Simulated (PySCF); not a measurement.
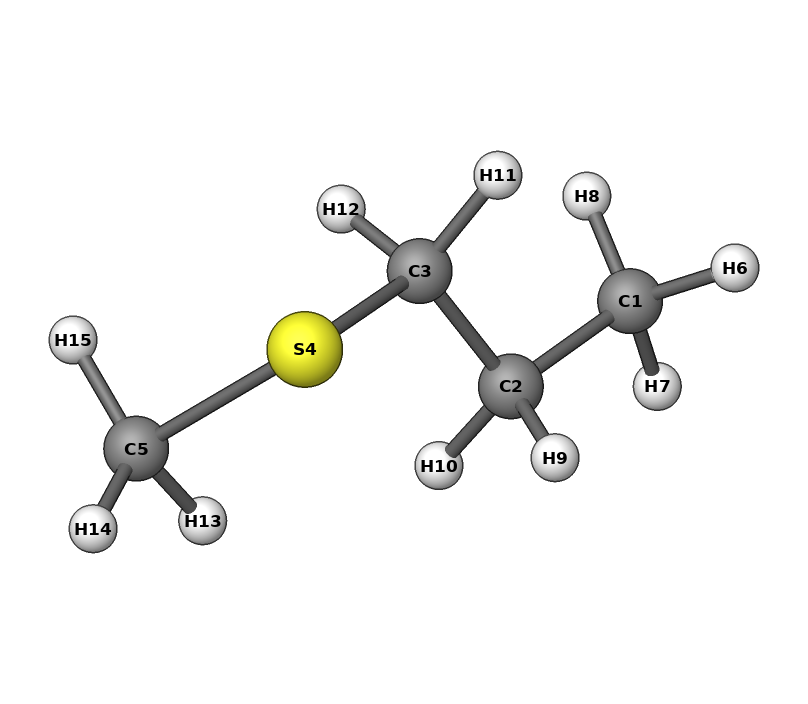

The questions are on isotropic NMR shieldings of the H atoms. Geometry: a frame of a GFN2-xTB molecular-dynamics simulation, not a minimum. Level of theory: GIAO PBE0/pcSseg-1 NMR shielding, non-relativistic, gas phase (PySCF 2.14.0).

Question: Which H atom is the most shielded (lowest chemical shift)?

Answer: H8 (31.48 ppm).

Question: Which H atom is the least shielded (highest chemical shift)?

Answer: H15 (27.13 ppm).

Question: How wide is the range of H shifts?

Answer: 4.35 ppm.

List the isotropic NMR shieldings of the H atoms.

```json
{"atom": "H6", "σ (ppm)": "29.92"}
{"atom": "H7", "σ (ppm)": "30.56"}
{"atom": "H8", "σ (ppm)": "31.48"}
{"atom": "H9", "σ (ppm)": "29.78"}
{"atom": "H10", "σ (ppm)": "28.64"}
{"atom": "H11", "σ (ppm)": "28.77"}
{"atom": "H12", "σ (ppm)": "30.05"}
{"atom": "H13", "σ (ppm)": "28.73"}
{"atom": "H14", "σ (ppm)": "29.36"}
{"atom": "H15", "σ (ppm)": "27.13"}
```

The PBE0/pcSseg-1 NMR shielding run behind this (15 atoms in its input) took 32 s of wall time on one thread (processor not recorded).
